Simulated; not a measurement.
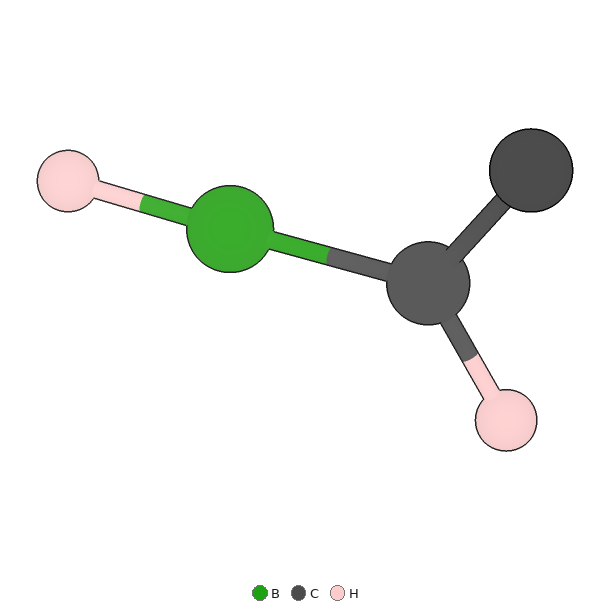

The species has charge +1 and is a spin singlet. The computed structure is the end point of a PBE0-D4/def2-TZVP optimisation. No frequency run is at hand to confirm it as a minimum. Properties computed with RKS PBE0-D4/def2-TZVPP.

### What is the HOMO energy (Kohn–Sham orbital)?

−15.61 eV.

### Give the LUMO energy (Kohn–Sham orbital) at this level.

−10.14 eV.

The PBE0-D4/def2-TZVPP run behind this (5 atoms in its input) needed 0.95 s of wall time on 2 threads of Intel Xeon Platinum 8175M. The host was shared, and the program was a development build.
